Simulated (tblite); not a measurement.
# Geometry relaxation of C₇H₁₈N₂Si (part 1 of 4)

The run: geometry relaxation of C₇H₁₈N₂Si, SMILES C=C(C)CN(C)[SiH2]N(C)C. Method and program: GFN2-xTB geometry optimisation, gas phase (tblite 0.8.0).

It belongs to a series of runs on one base structure; here: H on C replaced by isopropenyl.

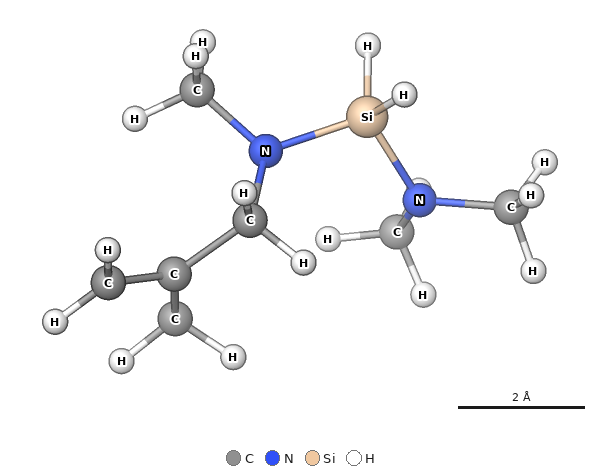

**Figure 1.** The starting structure (ball-and-stick view, seen at a tilt).

**The input**
```
{"job": {"kind": "relax", "xc": "GFN2-xTB", "basis": "xTB"}, "charge": 0, "multiplicity": 1}
C      3.622400     0.134600     0.044900
C      2.319700     0.047300    -0.332700
C      1.932600    -0.597000    -1.621300
C      1.200100     0.610500     0.519600
N      0.193300    -0.401000     0.940800
C      0.806200    -1.374400     1.843800
Si    -1.428000     0.098400     1.206300
N     -2.004400     0.622100    -0.313100
C     -3.105500     1.582600    -0.397100
C     -2.151900    -0.334500    -1.424000
H      4.409000    -0.258100    -0.577600
H      3.899700     0.604000     0.982300
H      1.321900    -1.492400    -1.438000
H      2.797600    -0.886600    -2.225000
H      1.328800     0.115200    -2.221900
H      0.736400     1.398300    -0.064200
H      1.600500     1.114600     1.421200
H      1.092200    -0.916600     2.800100
H      0.125800    -2.200100     2.070200
H      1.706600    -1.839900     1.418600
H     -2.241800    -1.046100     1.672700
H     -1.432000     1.226800     2.164900
H     -4.068800     1.131500    -0.142400
H     -2.959600     2.421000     0.286300
H     -3.179900     2.029200    -1.397500
H     -2.259900     0.188700    -2.380700
H     -3.019000    -0.980000    -1.295300
H     -1.262800    -0.970700    -1.526700
```

The first line tells a small driver script what to run in tblite; the rest is the geometry in Å.

Machine: 1 CPU thread, shared host.

Run as:
```bash
OMP_NUM_THREADS=1 python <driver script> task.json out
```

**Log**
```
step      E/eV     max force
  0    -863.97216    1.965
  1    -864.06626    1.680
  2    -864.10638    0.623
  3    -864.13611    0.554
  4    -864.17639    0.439
  5    -864.18934    0.281
  6    -864.20172    0.253
  7    -864.20668    0.207
  8    -864.21054    0.200
  9    -864.21471    0.193
 10    -864.22023    0.280
 11    -864.22540    0.282
 12    -864.22930    0.151
 13    -864.23176    0.100
 14    -864.23337    0.090
 15    -864.23461    0.095
 16    -864.23556    0.056
 17    -864.23633    0.059
 18    -864.23705    0.057
 19    -864.23781    0.061
 20    -864.23865    0.069
 21    -864.23963    0.089
 22    -864.24087    0.092
 23    -864.24248    0.097
 24    -864.24435    0.090
 25    -864.24623    0.093
 26    -864.24784    0.069
 27    -864.24912    0.072
 28    -864.25021    0.068
 29    -864.25118    0.058
 30    -864.25203    0.069
 31    -864.25297    0.094
 32    -864.25412    0.098
 33    -864.25537    0.077
 34    -864.25657    0.087
 35    -864.25772    0.099
 36    -864.25894    0.105
 37    -864.26023    0.095
 38    -864.26136    0.085
 39    -864.26210    0.056
 40    -864.26258    0.041
 41    -864.26296    0.037
 42    -864.26323    0.038
 43    -864.26342    0.035
 44    -864.26360    0.031
 45    -864.26381    0.029
 46    -864.26416    0.043
 47    -864.26452    0.050
 48    -864.26511    0.049
 49    -864.26575    0.048
 50    -864.26632    0.047
 51    -864.26670    0.038
 52    -864.26698    0.033
 53    -864.26727    0.043
 54    -864.26759    0.047
 55    -864.26792    0.037
 56    -864.26823    0.037
 57    -864.26857    0.036
 58    -864.26896    0.046
 59    -864.26935    0.038
 60    -864.26964    0.034
 61    -864.26984    0.034
 62    -864.27003    0.028
 63    -864.27026    0.036
 64    -864.27049    0.037
 65    -864.27066    0.032
 66    -864.27085    0.027
 67    -864.27100    0.023
 68    -864.27112    0.020
 69    -864.27120    0.018
 70    -864.27127    0.018
 71    -864.27137    0.021
 72    -864.27147    0.023
 73    -864.27156    0.021
 74    -864.27164    0.018
 75    -864.27171    0.018
 76    -864.27180    0.021
 77    -864.27191    0.032
 78    -864.27204    0.038
 79    -864.27223    0.037
 80    -864.27248    0.037
 81    -864.27277    0.031
 82    -864.27303    0.029
 83    -864.27325    0.032
 84    -864.27345    0.025
 85    -864.27364    0.025
 86    -864.27381    0.026
 87    -864.27396    0.029
 88    -864.27413    0.034
 89    -864.27434    0.031
 90    -864.27456    0.034
 91    -864.27474    0.031
 92    -864.27491    0.032
 93    -864.27511    0.040
 94    -864.27542    0.043
 95    -864.27582    0.043
 96    -864.27616    0.038
 97    -864.27638    0.027
 98    -864.27653    0.023
 99    -864.27669    0.023
100    -864.27685    0.023
101    -864.27700    0.025
102    -864.27715    0.032
103    -864.27732    0.035
104    -864.27754    0.035
105    -864.27780    0.028
106    -864.27801    0.026
107    -864.27816    0.027
108    -864.27829    0.027
109    -864.27844    0.022
110    -864.27858    0.023
111    -864.27869    0.029
112    -864.27876    0.018
113    -864.27881    0.016
114    -864.27887    0.016
115    -864.27893    0.017
116    -864.27902    0.019
117    -864.27910    0.022
118    -864.27920    0.018
119    -864.27931    0.021
120    -864.27943    0.021
121    -864.27955    0.021
122    -864.27965    0.023
123    -864.27973    0.021
124    -864.27983    0.019
125    -864.27993    0.018
126    -864.28001    0.022
127    -864.28008    0.025
128    -864.28015    0.024
129    -864.28025    0.021
130    -864.28039    0.030
131    -864.28057    0.031
132    -864.28075    0.023
133    -864.28091    0.027
134    -864.28105    0.025
135    -864.28118    0.021
136    -864.28128    0.016
137    -864.28135    0.016
138    -864.28141    0.017
139    -864.28147    0.016
140    -864.28155    0.017
141    -864.28162    0.017
142    -864.28168    0.016
143    -864.28173    0.019
144    -864.28180    0.020
145    -864.28187    0.015
146    -864.28194    0.014
147    -864.28198    0.012
148    -864.28201    0.013
149    -864.28204    0.011
150    -864.28209    0.011
151    -864.28214    0.014
152    -864.28219    0.015
153    -864.28224    0.013
154    -864.28230    0.014
155    -864.28237    0.017
156    -864.28244    0.015
157    -864.28250    0.015
158    -864.28256    0.014
159    -864.28261    0.012
160    -864.28266    0.014
161    -864.28272    0.013
162    -864.28278    0.015
163    -864.28282    0.015
164    -864.28287    0.016
165    -864.28293    0.019
166    -864.28298    0.016
167    -864.28304    0.014
168    -864.28309    0.010
169    -864.28312    0.009
```

**Trajectory as extended XYZ (Å, eV, eV/Å), 29 of the 170 frames kept, from step=0 to step=169**
```
28
Properties=species:S:1:pos:R:3:forces:R:3 step=0 energy=-863.97216
C     3.6224    0.1346    0.0449   -1.8780  -0.0010  -0.2380
C     2.3197    0.0473   -0.3327    1.7750  -0.0140   0.8430
C     1.9326   -0.5970   -1.6213   -0.4880   0.1450  -0.4780
C     1.2001    0.6105    0.5196   -0.0870  -0.4180   0.3480
N     0.1933   -0.4010    0.9408    1.3760  -0.1950  -0.0940
C     0.8062   -1.3744    1.8438   -0.1290  -0.0570  -0.1040
Si   -1.4280    0.0984    1.2063    0.0240  -0.0990   0.4280
N    -2.0044    0.6221   -0.3131   -1.0030   0.4210  -1.5950
C    -3.1055    1.5826   -0.3971    0.3580   0.1690   0.2490
C    -2.1519   -0.3345   -1.4240    0.6710   0.1300   0.2170
H     4.4090   -0.2581   -0.5776   -0.0170   0.0840   0.0740
H     3.8997    0.6040    0.9823   -0.0050  -0.1520  -0.2670
H     1.3219   -1.4924   -1.4380    0.1140   0.3140  -0.0270
H     2.7976   -0.8866   -2.2250   -0.0950   0.0610   0.2470
H     1.3288    0.1152   -2.2219    0.2200  -0.4360   0.3340
H     0.7364    1.3983   -0.0642   -0.5080  -0.0330  -0.1570
H     1.6005    1.1146    1.4212    0.1200  -0.2950  -0.1830
H     1.0922   -0.9166    2.8001    0.0030   0.0460  -0.0670
H     0.1258   -2.2001    2.0702   -0.1530   0.3200  -0.1360
H     1.7066   -1.8399    1.4186   -0.1600   0.3610  -0.1440
H    -2.2418   -1.0461    1.6727    0.2720   0.0830   0.1590
H    -1.4320    1.2268    2.1649   -0.2880  -0.0880  -0.1670
H    -4.0688    1.1315   -0.1424   -0.0360  -0.1140  -0.0990
H    -2.9596    2.4210    0.2863    0.2000  -0.2210   0.1380
H    -3.1799    2.0292   -1.3975    0.1100  -0.3160   0.0710
H    -2.2599    0.1887   -2.3807   -0.0360   0.1530   0.2210
H    -3.0190   -0.9800   -1.2953   -0.1700  -0.0600   0.0810
H    -1.2628   -0.9707   -1.5267   -0.1900   0.2140   0.3440
28
Properties=species:S:1:pos:R:3:forces:R:3 step=6 energy=-864.20172
C     3.5891    0.1301    0.0484    0.2390   0.0230   0.0790
C     2.3244    0.0342   -0.3171   -0.0870   0.0590  -0.0950
C     1.9235   -0.5904   -1.6143   -0.0670  -0.0400  -0.0610
C     1.2063    0.5924    0.5224   -0.0360  -0.0220   0.0200
N     0.2362   -0.4149    0.9227   -0.0330   0.0210   0.0140
C     0.8092   -1.3701    1.8397   -0.0070  -0.0020  -0.0440
Si   -1.3949    0.0988    1.1602   -0.1090   0.0080   0.1470
N    -2.0179    0.6417   -0.3563    0.0070  -0.0350   0.0130
C    -3.1037    1.5896   -0.3898    0.0480  -0.0290  -0.0170
C    -2.1458   -0.3257   -1.4232    0.0440   0.0190  -0.0020
H     4.3912   -0.2419   -0.5654    0.0170  -0.0330  -0.0560
H     3.8942    0.5921    0.9706   -0.0470   0.0150   0.0880
H     1.3153   -1.4719   -1.4320   -0.0670  -0.0860   0.0420
H     2.7947   -0.8798   -2.1958    0.0190  -0.0160   0.0040
H     1.3234    0.1022   -2.2008   -0.0200   0.0550   0.0050
H     0.6742    1.3453   -0.0623   -0.0240   0.0350  -0.0180
H     1.6335    1.0812    1.4119   -0.0200   0.0050  -0.0230
H     1.0957   -0.9095    2.7962   -0.0170   0.0130  -0.0640
H     0.0877   -2.1567    2.0449    0.0230   0.0010  -0.0190
H     1.7062   -1.8047    1.3929   -0.0200  -0.0510   0.0340
H    -2.1769   -1.0291    1.6966    0.1760  -0.0520   0.0240
H    -1.4867    1.2098    2.1230   -0.1030   0.0530  -0.1180
H    -4.0719    1.1249   -0.1558    0.0490   0.0170   0.0330
H    -2.9179    2.3915    0.3211   -0.0230  -0.0530  -0.0220
H    -3.1732    2.0054   -1.3995   -0.0060   0.1050   0.0730
H    -2.2601    0.2074   -2.3709    0.0580  -0.0700  -0.0470
H    -3.0208   -0.9764   -1.2910    0.0040   0.0380  -0.0050
H    -1.2559   -0.9483   -1.4621    0.0000   0.0230   0.0150
28
Properties=species:S:1:pos:R:3:forces:R:3 step=12 energy=-864.22930
C     3.5942    0.1323    0.0514   -0.1460  -0.0240  -0.0300
C     2.3269    0.0403   -0.3256   -0.0100  -0.0060   0.0700
C     1.9110   -0.5962   -1.6134    0.0200   0.0160   0.0020
C     1.2026    0.5938    0.5121   -0.0490   0.0300   0.0420
N     0.2315   -0.4080    0.9182   -0.0290  -0.0140  -0.0390
C     0.8043   -1.3698    1.8267   -0.0110   0.0130  -0.0030
Si   -1.4002    0.1010    1.1659    0.0050  -0.0120   0.0340
N    -2.0137    0.6376   -0.3569    0.0260   0.0260   0.0110
C    -3.0946    1.5883   -0.3856    0.0030   0.0300   0.0530
C    -2.1328   -0.3253   -1.4253    0.0260  -0.0120   0.0140
H     4.3932   -0.2426   -0.5674    0.0150   0.0140   0.0520
H     3.8773    0.5864    0.9875    0.0170  -0.0110  -0.0530
H     1.2989   -1.4768   -1.4185    0.0050   0.0470   0.0120
H     2.7832   -0.8896   -2.1903   -0.0100  -0.0470  -0.0620
H     1.3148    0.1062   -2.1938   -0.0170  -0.0330  -0.0220
H     0.6555    1.3440   -0.0650    0.0780   0.0240  -0.0290
H     1.6297    1.0788    1.4017   -0.0030   0.0680   0.0150
H     1.0921   -0.9011    2.7748    0.0200  -0.0100   0.0690
H     0.0817   -2.1534    2.0332   -0.0160  -0.0140   0.0200
H     1.6985   -1.8171    1.3909    0.0130  -0.0080  -0.0630
H    -2.0955   -1.0712    1.7272    0.0540   0.0530  -0.0120
H    -1.5532    1.2506    2.0762   -0.0200  -0.0540  -0.0580
H    -4.0586    1.1234   -0.1490   -0.0580  -0.0190  -0.0270
H    -2.9103    2.3747    0.3379    0.0110   0.0450   0.0860
H    -3.1685    2.0411   -1.3769    0.0240  -0.0130  -0.0300
H    -2.2288    0.1875   -2.3854    0.0530   0.0400  -0.0100
H    -3.0169   -0.9611   -1.2955   -0.0010  -0.0570  -0.0340
H    -1.2432   -0.9463   -1.4407    0.0020  -0.0730  -0.0070
28
Properties=species:S:1:pos:R:3:forces:R:3 step=18 energy=-864.23705
C     3.5854    0.1289    0.0537   -0.0470   0.0040  -0.0190
C     2.3193    0.0411   -0.3250    0.0490  -0.0030   0.0170
C     1.9061   -0.5969   -1.6152   -0.0090   0.0060   0.0320
C     1.1971    0.5998    0.5141    0.0360   0.0250  -0.0360
N     0.2290   -0.4051    0.9176    0.0280   0.0430   0.0050
C     0.8036   -1.3693    1.8237   -0.0010   0.0110  -0.0070
Si   -1.4008    0.1005    1.1662    0.0270  -0.0080  -0.0050
N    -2.0123    0.6365   -0.3548   -0.0100  -0.0210   0.0020
C    -3.0917    1.5912   -0.3769   -0.0040  -0.0140  -0.0070
C    -2.1240   -0.3267   -1.4248    0.0030  -0.0130  -0.0100
H     4.3909   -0.2422   -0.5579   -0.0060  -0.0190  -0.0010
H     3.8733    0.5853    0.9860   -0.0150   0.0040   0.0040
H     1.2907   -1.4722   -1.4106   -0.0110   0.0100  -0.0070
H     2.7730   -0.9014   -2.1981   -0.0350   0.0010   0.0220
H     1.3081    0.1010   -2.1995    0.0000  -0.0180  -0.0060
H     0.6658    1.3528   -0.0740   -0.0170  -0.0120   0.0080
H     1.6222    1.0944    1.4016   -0.0070  -0.0040  -0.0200
H     1.0956   -0.9061    2.7748    0.0310  -0.0080   0.0080
H     0.0802   -2.1519    2.0339   -0.0110  -0.0020  -0.0030
H     1.6924   -1.8188    1.3776    0.0090   0.0040  -0.0190
H    -2.0637   -1.0774    1.7376   -0.0480  -0.0220   0.0180
H    -1.5786    1.2549    2.0551    0.0040   0.0150   0.0470
H    -4.0598    1.1249   -0.1546   -0.0190  -0.0050  -0.0070
H    -2.9101    2.3713    0.3577   -0.0010  -0.0270   0.0060
H    -3.1588    2.0493   -1.3664    0.0250   0.0200  -0.0160
H    -2.2015    0.1884   -2.3857    0.0280   0.0220  -0.0050
H    -3.0099   -0.9641   -1.3084   -0.0180   0.0110  -0.0280
H    -1.2424   -0.9609   -1.4335    0.0180   0.0000   0.0240
28
Properties=species:S:1:pos:R:3:forces:R:3 step=24 energy=-864.24435
C     3.5794    0.1272    0.0541    0.0310  -0.0130   0.0060
C     2.3153    0.0470   -0.3267   -0.0730  -0.0020  -0.0430
C     1.8874   -0.5994   -1.6076   -0.0010  -0.0250  -0.0400
C     1.2001    0.6208    0.5082   -0.0530  -0.0270   0.0290
N     0.2364   -0.3814    0.9292   -0.0420  -0.0340   0.0430
C     0.8130   -1.3619    1.8165    0.0280  -0.0160  -0.0010
Si   -1.4000    0.0969    1.1789   -0.0540   0.0130  -0.0260
N    -2.0228    0.6152   -0.3435   -0.0310   0.0050   0.0100
C    -3.0913    1.5817   -0.3755    0.0050   0.0050   0.0060
C    -2.1091   -0.3325   -1.4301    0.0030   0.0340   0.0240
H     4.3844   -0.2623   -0.5476   -0.0080   0.0070   0.0160
H     3.8582    0.5910    0.9862    0.0280  -0.0110  -0.0290
H     1.2626   -1.4662   -1.3983   -0.0110  -0.0080   0.0460
H     2.7446   -0.9203   -2.1926    0.0480  -0.0260   0.0090
H     1.2953    0.0890   -2.2085   -0.0080   0.0520   0.0470
H     0.6645    1.3623   -0.0890   -0.0380   0.0110   0.0110
H     1.6211    1.1250    1.3904    0.0450   0.0290  -0.0140
H     1.1286   -0.9244    2.7746    0.0020   0.0240  -0.0720
H     0.0795   -2.1372    2.0270    0.0430   0.0220  -0.0210
H     1.6882   -1.8154    1.3463   -0.0050  -0.0110   0.0190
H    -2.0646   -1.0813    1.7554    0.0110   0.0030  -0.0010
H    -1.5953    1.2515    2.0670    0.0160  -0.0020   0.0240
H    -4.0729    1.1267   -0.1793    0.0530   0.0050  -0.0720
H    -2.9142    2.3391    0.3841   -0.0190   0.0000  -0.0220
H    -3.1241    2.0673   -1.3568   -0.0070  -0.0440   0.0650
H    -2.1384    0.2045   -2.3845    0.0250  -0.0610   0.0400
H    -3.0119   -0.9566   -1.3577    0.0540   0.0530  -0.0350
H    -1.2349   -0.9789   -1.4059   -0.0440   0.0160  -0.0200
```

The GFN2-xTB geometry optimisation behind this (28 atoms in its input) took 1.6 s of wall time on one thread of Arm Neoverse V2, with a peak memory of 0.19 GiB. The machine was shared, so the time is rough.
